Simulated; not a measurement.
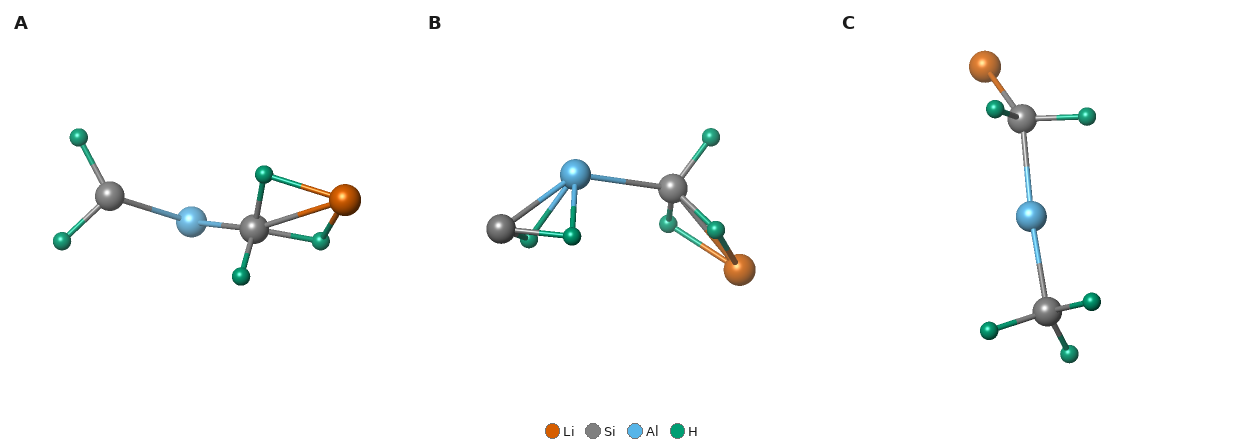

3 stationary structures of one formula. Charge +1, singlet. Geometries: PBE-D4/def2-SVP. Electronic energies: PBE-D4/def2-SVP, without zero-point energy. No frequency run is at hand to confirm each as a minimum. Each is one conformer, not always the lowest.

Which structure is the most stable?

C is lowest; B lies 52.7 kJ/mol above it, A lies 75.0 kJ/mol above it.

Cost: 3 timed runs behind this (inputs of 9 atoms) needed 31 to 51 s of wall time each, on 2 threads of Arm Neoverse V2. The hosts were shared, and the program was a development build.
